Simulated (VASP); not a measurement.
# HCl on Si(100), buckled dimers, part 2 of 10

Aim: how strongly HCl binds to Si(100), buckled dimers, and how it shifts the vacuum level. The molecule starts over a lower dimer atom site, upright.

VASP 6.6.1, plane waves and PAW; the level of theory is named at each step.

So far: Set-up; Surface relaxation.

## (2) Surface relaxation (continued)

Level of this step: PBE with D3(BJ); plane waves and PAW (Si, H) (VASP).

Relaxation path:

```
step  energy less that of the first step (eV)  largest force (eV/Å)
   1                                   0.0000                1.3297
   2                                  -0.4061                0.9800
   3                                  -0.8245                0.7065
   4                                  -0.8327                0.6706
   5                                  -0.8337                0.6796
   6                                  -0.9517                0.4128
   7                                  -0.9814                0.4732
   8                                  -1.0449                0.2806
   9                                  -1.0561                0.3336
  10                                  -1.0771                0.1506
  11                                  -1.0822                0.1700
  12                                  -1.0832                0.1405
  13                                  -1.0902                0.1098
  14                                  -1.0903                0.1196
  15                                  -1.0947                0.0655
  16                                  -1.0948                0.0914
  17                                  -1.0948                0.0775
  18                                  -1.0969                0.0472
  19                                  -1.0973                0.0527
  20                                  -1.0984                0.0414
  21                                  -1.0984                0.0410
  22                                  -1.0986                0.0192
```

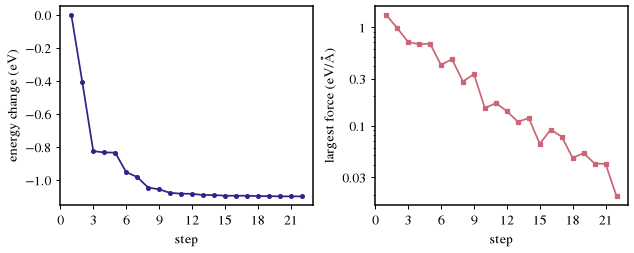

Energy and largest force along the relaxation.

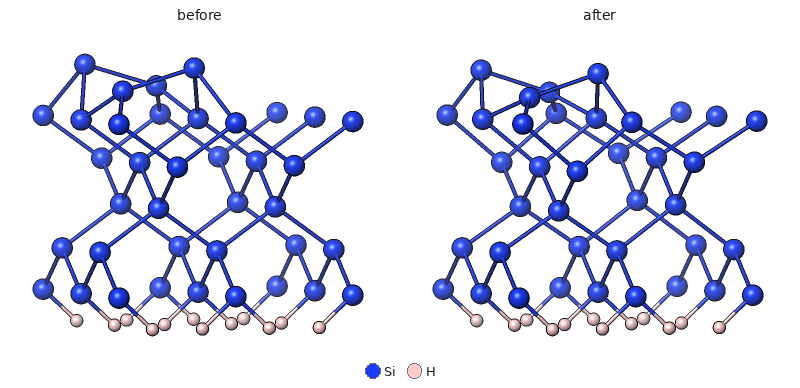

Before and after, at one scale.

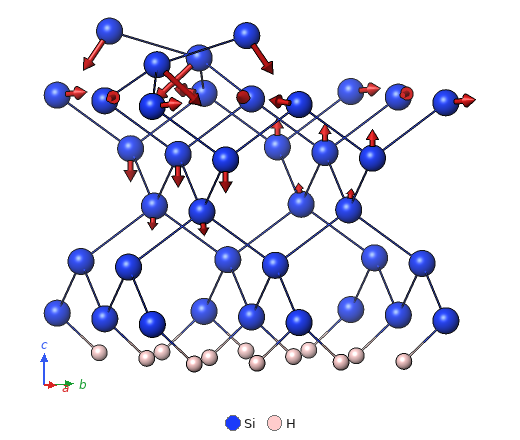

Displacements in the relaxation, exaggerated; the longest in the cell stands for 0.30 Å. Some periodic images of atoms are drawn too.

The atoms that moved most (Å):

```
atom      dx      dy      dz  length
Si22   0.000   0.227  -0.202   0.304
Si23   0.000  -0.227  -0.202   0.304
Si21   0.000  -0.127  -0.179   0.219
Si24   0.000   0.127  -0.179   0.219
Si18  -0.115   0.093   0.016   0.148
Si19  -0.115  -0.093   0.016   0.148
Si20   0.115  -0.093   0.016   0.148
Si17   0.115   0.093   0.016   0.148
```

Final coordinates:

```cif
data_structure
_symmetry_space_group_name_H-M 'P 1'
_symmetry_Int_Tables_number 1
_cell_length_a 7.7075
_cell_length_b 7.7075
_cell_length_c 26.2952
_cell_angle_alpha 90.000
_cell_angle_beta 90.000
_cell_angle_gamma 90.000
_cell_volume 1562.07
loop_
_atom_site_label
_atom_site_type_symbol
_atom_site_fract_x
_atom_site_fract_y
_atom_site_fract_z
_atom_site_occupancy
Si1 Si 0.00000 0.00000 0.32336 1
Si2 Si 0.50000 0.00000 0.32336 1
Si3 Si 0.00000 0.50000 0.32336 1
Si4 Si 0.50000 0.50000 0.32336 1
Si5 Si 0.25000 0.00000 0.37517 1
Si6 Si 0.75000 0.00000 0.37517 1
Si7 Si 0.25000 0.50000 0.37517 1
Si8 Si 0.75000 0.50000 0.37517 1
Si9 Si 0.25000 0.24893 0.42396 1
Si10 Si 0.75000 0.25107 0.42396 1
Si11 Si 0.25000 0.74886 0.42935 1
Si12 Si 0.75000 0.75114 0.42935 1
Si13 Si 0.00000 0.25000 0.47377 1
Si14 Si 0.50000 0.25000 0.47377 1
Si15 Si 0.00000 0.75000 0.48290 1
Si16 Si 0.50000 0.75000 0.48290 1
Si17 Si 0.01489 0.01202 0.53124 1
Si18 Si 0.48511 0.01202 0.53124 1
Si19 Si 0.98511 0.48798 0.53124 1
Si20 Si 0.51489 0.48798 0.53124 1
Si21 Si 0.25000 0.08084 0.58704 1
Si22 Si 0.75000 0.12678 0.55953 1
Si23 Si 0.25000 0.37322 0.55953 1
Si24 Si 0.75000 0.41916 0.58704 1
H25 H 0.00000 0.14306 0.28522 1
H26 H 0.00000 0.85694 0.28522 1
H27 H 0.50000 0.14306 0.28522 1
H28 H 0.50000 0.85694 0.28522 1
H29 H 0.00000 0.64306 0.28522 1
H30 H 0.00000 0.35694 0.28522 1
H31 H 0.50000 0.64306 0.28522 1
H32 H 0.50000 0.35694 0.28522 1
```

Numbers from this step:

* electronic cycles: 178
* electrons: 104
* free energy (TOTEN): -156.6242 eV
* Fermi energy: -1.595 eV
* metallic: no
* dipole moment: 0, 0, 0.02713 e·Å
* gap on the k-mesh: 0.2332 eV
* least direct gap on the k-mesh: 0.4810 eV

The run ended after 22 ionic steps, 1.099 eV below its first step, once the forces on the free atoms met EDIFFG = -0.03.

VASP counts the dipole in electrons times Å, so a positive number points the physical dipole along −c.

## (3) Vacuum level and density of states

A static run writes the electrostatic potential without exchange and correlation (LVHAR), which is flat in the vacuum and gives the level to count from. The dipole correction cancels the field that unlike faces would set up across the vacuum.

Contents of INCAR:

```
SYSTEM = Si3H
PREC = Normal
ENCUT = 300
EDIFF = 1E-06
NELM = 120
ISMEAR = 0
SIGMA = 0.05
LREAL = Auto
ALGO = Fast
GGA = PE
IVDW = 12
NBANDS = 80
LORBIT = 11
LWAVE = .FALSE.
LCHARG = .TRUE.
IDIPOL = 3
LDIPOL = .TRUE.
DIPOL = 0.5 0.5 0.41
LVHAR = .TRUE.
LVACPOTAV = .TRUE.
LELF = .TRUE.
NEDOS = 1500
```

Contents of POSCAR:

```
Si3H
1.0
    7.7074639149      0.0000000000      0.0000000000
    0.0000000000      7.7074639149      0.0000000000
    0.0000000000      0.0000000000     26.2952480000
Si H
24 8
Direct
    0.0000000000      0.0000000000      0.3233576700
    0.5000000000      0.0000000000      0.3233576700
    0.0000000000      0.5000000000      0.3233576700
    0.5000000000      0.5000000000      0.3233576700
    0.2500000000      0.0000000000      0.3751731100
    0.7500000000      0.0000000000      0.3751731100
    0.2500000000      0.5000000000      0.3751731100
    0.7500000000      0.5000000000      0.3751731100
    0.2500000000      0.2489347228      0.4239563634
    0.7500000000      0.2510652772      0.4239563634
    0.2500000000      0.7488583616      0.4293455256
    0.7500000000      0.7511416384      0.4293455256
    0.0000000000      0.2500000000      0.4737724360
    0.5000000000      0.2500000000      0.4737724360
    0.0000000000      0.7500000000      0.4828993547
    0.5000000000      0.7500000000      0.4828993547
    0.0148929333      0.0120190408      0.5312435318
    0.4851070667      0.0120190408      0.5312435318
    0.9851070667      0.4879809592      0.5312435318
    0.5148929333      0.4879809592      0.5312435318
    0.2500000000      0.0808380797      0.5870443212
    0.7500000000      0.1267782538      0.5595320097
    0.2500000000      0.3732217462      0.5595320097
    0.7500000000      0.4191619203      0.5870443212
    0.0000000000      0.1430561400      0.2852226400
    0.0000000000      0.8569438600      0.2852226400
    0.5000000000      0.1430561400      0.2852226400
    0.5000000000      0.8569438600      0.2852226400
    0.0000000000      0.6430561400      0.2852226400
    0.0000000000      0.3569438600      0.2852226400
    0.5000000000      0.6430561400      0.2852226400
    0.5000000000      0.3569438600      0.2852226400
```

Contents of KPOINTS:

```
Automatic mesh
0
Gamma
3 3 1
0 0 0
```

Potentials, in the order of the species: Si and H (PBE family, release 64).

Started as:

```sh
$ mpirun -np 8 vasp_std
```

The program printed:

```text
[banner, memory and clock lines left out]
running    8 mpi-ranks, on    1 nodes
 distrk:  each k-point on    8 cores,    1 groups
 distr:  one band on    1 cores,    8 groups

 POSCAR found type information on POSCAR SiH
 POSCAR found :  2 types and      32 ions
|                                                                             |
|           W    W    AA    RRRRR   N    N  II  N    N   GGGG   !!!           |
|           W    W   A  A   R    R  NN   N  II  NN   N  G    G  !!!           |
|           W    W  A    A  R    R  N N  N  II  N N  N  G       !!!           |
|           W WW W  AAAAAA  RRRRR   N  N N  II  N  N N  G  GGG   !            |
|           WW  WW  A    A  R   R   N   NN  II  N   NN  G    G                |
|           W    W  A    A  R    R  N    N  II  N    N   GGGG   !!!           |
|                                                                             |
|     For optimal performance we recommend to set                             |
|       NCORE = 2 up to number-of-cores-per-socket                            |
|     NCORE specifies how many cores store one orbital (NPAR=cpu/NCORE).      |
|     This setting can greatly improve the performance of VASP for DFT.       |
|     The default, NCORE=1 might be grossly inefficient on modern             |
|     multi-core architectures or massively parallel machines. Do your        |
|     Unfortunately you need to use the default for GW and RPA                |
|     calculations (for HF NCORE is supported but not extensively tested      |
|     yet).                                                                   |
|                                                                             |

 LDA part: xc-table for (Slater+PW92), standard interpolation
 POSCAR, INCAR and KPOINTS ok, starting setup
 FFT: planning ... GRIDC
 FFT: planning ... GRID_SOFT
 FFT: planning ... GRID
 WAVECAR not read
 entering main loop
       N       E                     dE             d eps       ncg     rms          rms(c)
DAV:   1     0.379312077408E+03    0.37931E+03   -0.24904E+04   656   0.607E+02
DAV:   2    -0.111048876465E+03   -0.49036E+03   -0.47234E+03   888   0.151E+02
DAV:   3    -0.154341150521E+03   -0.43292E+02   -0.42648E+02   760   0.452E+01
DAV:   4    -0.155737915260E+03   -0.13968E+01   -0.13907E+01   920   0.960E+00
DAV:   5    -0.155790905614E+03   -0.52990E-01   -0.52949E-01   888   0.176E+00    0.195E+01
RMM:   6    -0.151901293327E+03    0.38896E+01   -0.27643E+00   731   0.306E+00    0.114E+01
RMM:   7    -0.150458693217E+03    0.14426E+01   -0.50148E+00   720   0.456E+00    0.153E+00
RMM:   8    -0.150418178917E+03    0.40514E-01   -0.44357E-01   800   0.187E+00    0.844E-01
RMM:   9    -0.150400126205E+03    0.18053E-01   -0.15326E-01   798   0.966E-01    0.335E-01
RMM:  10    -0.150401208088E+03   -0.10819E-02   -0.38693E-02   904   0.468E-01    0.269E-01
RMM:  11    -0.150400129557E+03    0.10785E-02   -0.72514E-03   803   0.218E-01    0.116E-01
RMM:  12    -0.150399784620E+03    0.34494E-03   -0.46778E-03   818   0.154E-01    0.624E-02
RMM:  13    -0.150401393150E+03   -0.16085E-02   -0.13393E-03   837   0.898E-02    0.360E-02
RMM:  14    -0.150402881274E+03   -0.14881E-02   -0.64279E-04   818   0.550E-02    0.200E-02
RMM:  15    -0.150403837611E+03   -0.95634E-03   -0.24584E-04   863   0.340E-02    0.129E-02
RMM:  16    -0.150404371363E+03   -0.53375E-03   -0.74459E-05   807   0.185E-02    0.780E-03
RMM:  17    -0.150404698604E+03   -0.32724E-03   -0.26989E-05   780   0.118E-02    0.449E-03
RMM:  18    -0.150404884582E+03   -0.18598E-03   -0.13485E-05   729   0.763E-03    0.291E-03
RMM:  19    -0.150405015422E+03   -0.13084E-03   -0.10769E-05   741   0.615E-03    0.117E-03
RMM:  20    -0.150405047890E+03   -0.32468E-04   -0.34400E-06   661   0.356E-03    0.101E-03
RMM:  21    -0.150405068228E+03   -0.20338E-04   -0.13180E-06   614   0.217E-03    0.617E-04
RMM:  22    -0.150405081095E+03   -0.12867E-04   -0.66651E-07   571   0.151E-03    0.472E-04
RMM:  23    -0.150405086731E+03   -0.56354E-05   -0.34207E-07   489   0.106E-03    0.335E-04
RMM:  24    -0.150405088637E+03   -0.19063E-05   -0.89566E-08   358   0.758E-04    0.145E-04
RMM:  25    -0.150405088863E+03   -0.22632E-06   -0.18045E-08   239   0.633E-04
|                                                                             |
|           W    W    AA    RRRRR   N    N  II  N    N   GGGG   !!!           |
|           W    W   A  A   R    R  NN   N  II  NN   N  G    G  !!!           |
|           W    W  A    A  R    R  N N  N  II  N N  N  G       !!!           |
|           W WW W  AAAAAA  RRRRR   N  N N  II  N  N N  G  GGG   !            |
|           WW  WW  A    A  R   R   N   NN  II  N   NN  G    G                |
|           W    W  A    A  R    R  N    N  II  N    N   GGGG   !!!           |
|                                                                             |
|     Did not find any points to average over, which means that no vacuum     |
|     field-free region was found. Please increase the size of  your cell     |
|     in the dimension of the dipole correction to obtain accurate            |
|     workfunction values.                                                    |
|                                                                             |

   1 F= -.15662418E+03 E0= -.15662416E+03  d E =-.535611E-04
```

Run time: 36 s. Hardware: 8 MPI ranks of Intel Xeon Platinum 8259CL at 2.50GHz (Skylake/Cascade Lake), shared host; peak memory 1.6 GiB; 4.7 min of CPU time.

From OUTCAR (step 3):

```text
 Found      4 irreducible k-points:

   NELECT =     104.0000    total number of electrons

 dipolmoment           0.000000      0.000000      0.028528 electrons x Angstroem

 E-fermi :  -1.5950

 k-point     1 :       0.0000    0.0000    0.0000
  band No.  band energies     occupation
    ...
     48      -2.3591      2.00000
     49      -2.2556      2.00000
     50      -2.2202      2.00000
     51      -1.9839      2.00000
     52      -1.9663      2.00000
     53      -1.4853      0.00191
     54      -0.6423      0.00000
     55      -0.5623      0.00000
     56      -0.4759      0.00000
     57      -0.2519      0.00000
    ...

 k-point     2 :       0.3333    0.0000    0.0000
  band No.  band energies     occupation
    ...
     48      -2.6921      2.00000
     49      -2.3413      2.00000
     50      -2.2694      2.00000
     51      -2.1487      2.00000
     52      -1.8043      2.00000
     53      -0.8608      0.00000
     54      -0.7155      0.00000
     55      -0.0600      0.00000
     56       0.1293      0.00000
     57       0.3426      0.00000
    ...

 Edisp (eV)   -6.21909

  Total      -5.54706     4.58748    -6.10864     0.00000     0.00000     0.00000
  in kB      -5.68949     4.70527    -6.26548     0.00000     0.00000     0.00000
  external pressure =       -2.42 kB  Pullay stress =        0.00 kB

 POSITION                                       TOTAL-FORCE (eV/Angst)
 -----------------------------------------------------------------------------------
      0.00000      0.00000      8.50277         0.002531     -0.157858     -0.269547
      3.85373      0.00000      8.50277        -0.002531     -0.157858     -0.269547
      0.00000      3.85373      8.50277        -0.002531      0.157858     -0.269547
      3.85373      3.85373      8.50277         0.002531      0.157858     -0.269547
      1.92687      0.00000      9.86527        -0.000000     -0.451913     -0.316499
      5.78060      0.00000      9.86527        -0.000000     -0.302841     -0.298922
      1.92687      3.85373      9.86527        -0.000000      0.302841     -0.298922
      5.78060      3.85373      9.86527        -0.000000      0.451913     -0.316499
      1.92687      1.91866     11.14804        -0.000000     -0.017580      0.005809
      5.78060      1.93508     11.14804        -0.000000      0.017580      0.005809
      1.92687      5.77180     11.28975        -0.000000     -0.000262     -0.005171
      5.78060      5.78940     11.28975        -0.000000      0.000262     -0.005171
      0.00000      1.92687     12.45796        -0.000000      0.000000     -0.010227
      3.85373      1.92687     12.45796        -0.000000      0.000000     -0.010227
      0.00000      5.78060     12.69796        -0.000000      0.000000      0.009143
      3.85373      5.78060     12.69796        -0.000000      0.000000      0.009143
      0.11479      0.09264     13.96918         0.006382     -0.002199     -0.016057
      3.73895      0.09264     13.96918        -0.006382     -0.002199     -0.016057
      7.59268      3.76110     13.96918        -0.006382      0.002199     -0.016057
      3.96852      3.76110     13.96918         0.006382      0.002199     -0.016057
      1.92687      0.62306     15.43648        -0.000000      0.005688      0.004397
      5.78060      0.97714     14.71303        -0.000000     -0.003836     -0.001533
      1.92687      2.87659     14.71303        -0.000000      0.003836     -0.001533
      5.78060      3.23068     15.43648        -0.000000     -0.005688      0.004397
      0.00000      1.10260      7.50000         0.005230      0.128636      0.312843
      0.00000      6.60486      7.50000        -0.011326     -0.108621      0.279261
      3.85373      1.10260      7.50000        -0.005230      0.128636      0.312843
      3.85373      6.60486      7.50000         0.011326     -0.108621      0.279261
      0.00000      4.95633      7.50000         0.011326      0.108621      0.279261
      0.00000      2.75113      7.50000        -0.005230     -0.128636      0.312843
      3.85373      4.95633      7.50000        -0.011326      0.108621      0.279261
      3.85373      2.75113      7.50000         0.005230     -0.128636      0.312843
 -----------------------------------------------------------------------------------
    total drift:                               -0.000000     -0.000000      0.098536

  FREE ENERGIE OF THE ION-ELECTRON SYSTEM (eV)
  ---------------------------------------------------
  free  energy   TOTEN  =      -156.6241827870 eV

  energy  without entropy=     -156.6241292259  energy(sigma->0) =     -156.62415601

 vacuum level on the upper side and lower side of the slab         3.419         3.332

[... 9 parts as in an earlier step ...]

[... 4 further parts left out ...]
```

Numbers from this step:

```yaml
electronic_cycles: 25
dipole_moment: 0, 0, 0.02853 e·Å
vacuum_levels: 3.419, 3.332 eV
ionisation_potentials_of_the_upper_and_lower_face: 5.138, 5.050 eV
electron_affinities_of_the_upper_and_lower_face: 4.904, 4.817 eV
```

The density of states has structure finer than the step of the table below, so its rows give means over 1 eV, whole bins alone (the curve runs from -12.0 to 5.47 eV). Peaks (eV: height): total -2.2: 29.3, 3.3: 30.1, 3.7: 30.5, 4.4: 28.6; Si s -10.3: 6.14, -9.3: 8.94, -8.7: 6.50, -8.6: 7.96; Si p -2.2: 8.71, -1.9: 7.86, -1.7: 8.90, -0.9: 7.92; H s -4.8: 1.95, -4.1: 1.69, -3.9: 1.95, -2.2: 2.38.

Means over bins of 0.059 eV. The density of states by energy, zero at the valence-band top; means over each step; values in states/eV/cell:

```csv
energy (eV),total,Si s,Si p,H s
-11,2.70,1.12,0.0507,0.0102
-10,6.06,2.49,0.183,0.0740
-9,9.27,3.79,0.383,0.248
-8,7.64,2.99,0.417,0.367
-7,4.58,1.58,0.424,0.239
-6,8.96,2.64,1.25,0.310
-5,6.59,1.33,1.08,0.578
-4,9.80,0.951,2.26,0.836
-3,14.0,0.589,4.25,0.480
-2,18.9,0.480,6.32,0.987
-1,11.2,0.180,4.05,0.434
0,5.52,0.320,1.72,0.0402
1,3.97,0.243,0.951,0.0214
2,10.6,1.16,1.47,0.136
3,17.1,1.52,2.71,0.189
4,19.6,1.09,3.46,0.195
```

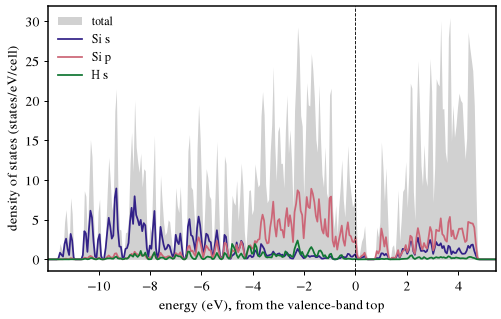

Density of states against energy.

The planar average of the electrostatic potential oscillates, so the rows of the table below give means over windows of 1.41 Å about each position, cut where the curve ends. Its maxima inside the range that stand out by 2 % of the span (Å: eV): 9.2: -3.12, 10.6: -3.36, 11.9: -3.56, 13.3: -3.26. Its minima: 8.6: -7.18, 9.9: -7.76, 11.3: -7.63, 12.6: -7.41, 14.1: -9.15.

Zero at the Fermi level. The planar average of the electrostatic potential by height; means over each step:

| height (Å) | planar average of the electrostatic potential (eV) |
| --- | --- |
| 0.70 | 4.93 |
| 2.11 | 4.93 |
| 3.52 | 4.93 |
| 4.93 | 4.92 |
| 6.34 | 4.61 |
| 7.75 | -0.941 |
| 9.16 | -5.52 |
| 10.57 | -5.73 |
| 11.98 | -5.66 |
| 13.39 | -5.93 |
| 14.80 | -5.96 |
| 16.21 | 2.07 |
| 17.62 | 4.91 |
| 19.03 | 5.01 |
| 20.44 | 5.01 |
| 21.85 | 5.01 |
| 23.26 | 5.00 |
| 24.67 | 4.93 |
| 26.08 | 4.93 |

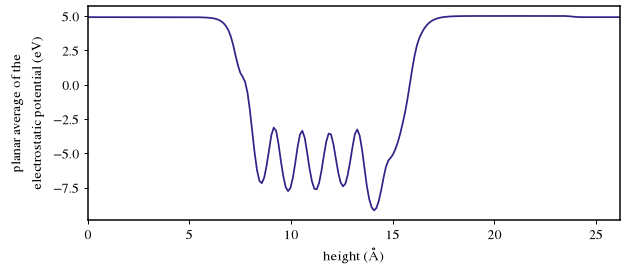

Planar average of the electrostatic potential against height.

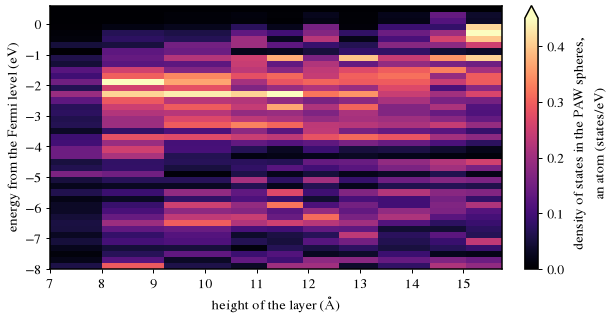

Density of states in the PAW spheres, an atom over height of the layer and energy from the Fermi level.

Force (size) by element, in eV/Å:

```
element  atoms   mean  spread (r.m.s.)  least  largest
     Si     24  0.141            0.192  0.004    0.552
      H      8  0.319            0.019  0.300    0.338
```

The atoms with the largest values:

```
atom       x, y, z (Å)           force (eV/Å)
 Si8  5.78, 3.85, 9.87   0.000, 0.452, -0.316
 Si5  1.93, 0.00, 9.87  0.000, -0.452, -0.316
 Si7  1.93, 3.85, 9.87   0.000, 0.303, -0.299
 Si6  5.78, 0.00, 9.87  0.000, -0.303, -0.299
 H25  0.00, 1.10, 7.50    0.005, 0.129, 0.313
 H27  3.85, 1.10, 7.50   -0.005, 0.129, 0.313
 H32  3.85, 2.75, 7.50   0.005, -0.129, 0.313
 H30  0.00, 2.75, 7.50  -0.005, -0.129, 0.313
```

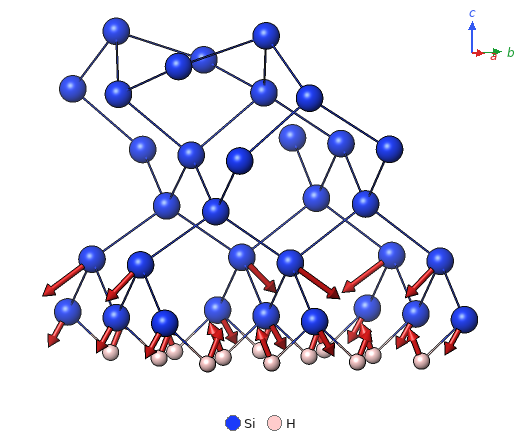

Force as arrows, the longest 0.552 eV/Å. Some periodic images of atoms are drawn too.

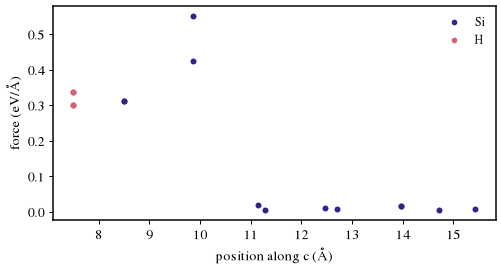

Force along the cell.

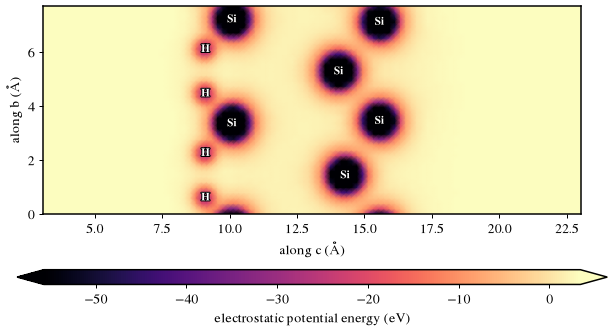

Electrostatic potential energy in the cb plane at fractional x = 0.000, with atoms of Si and H within 0.2 Å of it. With pseudopotentials it is smooth inside the atoms' cores, unlike the true potential. The map starts off the cell's origin, so that atoms lie inside it. The far vacuum is left out of the map.

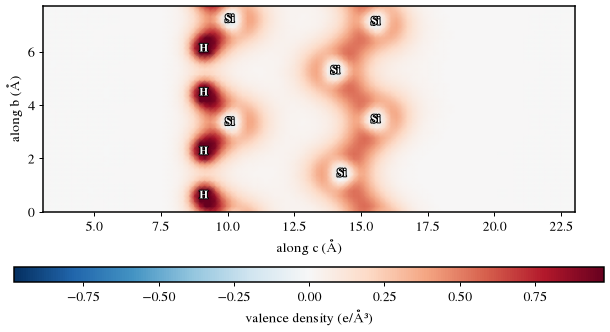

Valence density in the cb plane at fractional x = 0.000, with atoms of Si and H within 0.2 Å of it. It is the smooth field of the valence electrons, not physical close to the nuclei. The map starts off the cell's origin, so that atoms lie inside it. The far vacuum is left out of the map.

(Continued in part 3 of 10.)

[Lines on the potential files, build, host, timing and source positions are cut from VASP's logs without a mark.]

[Logs are printed without paths, hosts, clocks, repeated set-up lines and the standing remarks that a program may print on its own settings, such as how far it seeks lower states.]

[Hosts, paths, dates, database ids (printed as entryN), source tags and the programs' standing remarks are cut or masked in the printed files.]

[Runs that stopped without an error message from VASP are left out.]

[In band tables of VASP the shares of atoms and orbitals are scaled to a sum of 1 inside the atoms' spheres.]
